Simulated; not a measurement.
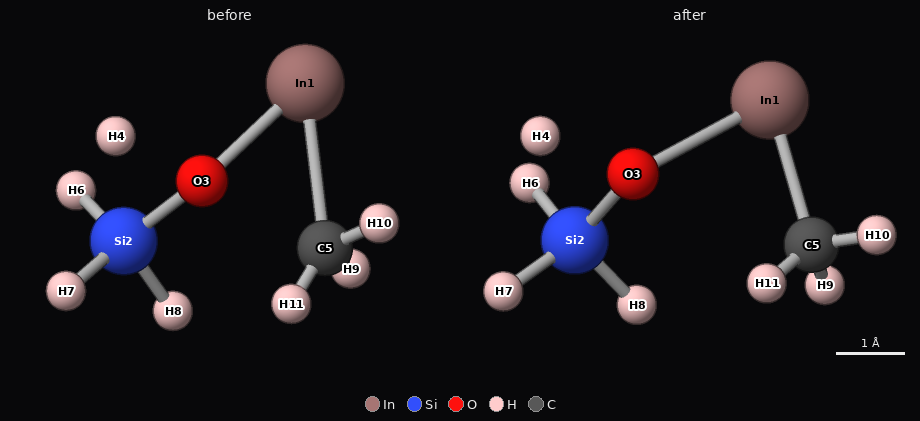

The structure of CH7InOSi before (left) and after (right) a constrained relaxation, at one scale.

A ball-and-stick model, seen from a free direction.

The reaction that was planned forms Si2–H4 and breaks In1–Si2, O3–H4 (atoms numbered from 1 in input order).

Theory: RKS PBE0-D4/def2-SVP. Settings: held fixed: the distance between atoms 2 (Si) and 4 (H), the distance between atoms 1 (In) and 2 (Si), the distance between atoms 3 (O) and 4 (H), counting from 1; force threshold 0.04 eV/Å; at most 150 steps.

### Summarise the run.

Over 11 accepted moves (13 points after the start) the energy falls by 17.6 kcal/mol. The largest force component left free by the constraints goes from 1.7 to 0.029 eV/Å. The line search rejected the trial steps at points 4, 12 of the run, counted from 0. The forces were under the threshold at step 7 (counted from 0), but the run went on from there. The largest move after the best rigid fit is that of H10, 0.61 Å. By element the largest moves are H 0.61 Å, O 0.52 Å, C 0.40 Å, In 0.26 Å, Si 0.13 Å. Near-neighbour distances that change, for instance: In1–O3 2.224 → 2.496 Å, In1–C5 2.550 → 2.302 Å, Si2–H7 1.462 → 1.495 Å, Si2–O3 1.662 → 1.690 Å. Among the angles between lasting bonds that change: In1–C5–H11 143.4° → 118.5°, O3–In1–C5 50.9° → 73.2°, In1–C5–H10 85.8° → 103.7°. Among other motions, groups turn about Si2–O3 by about 20°. The run took 18 s on 8 threads of Arm Neoverse V1 (shared host).
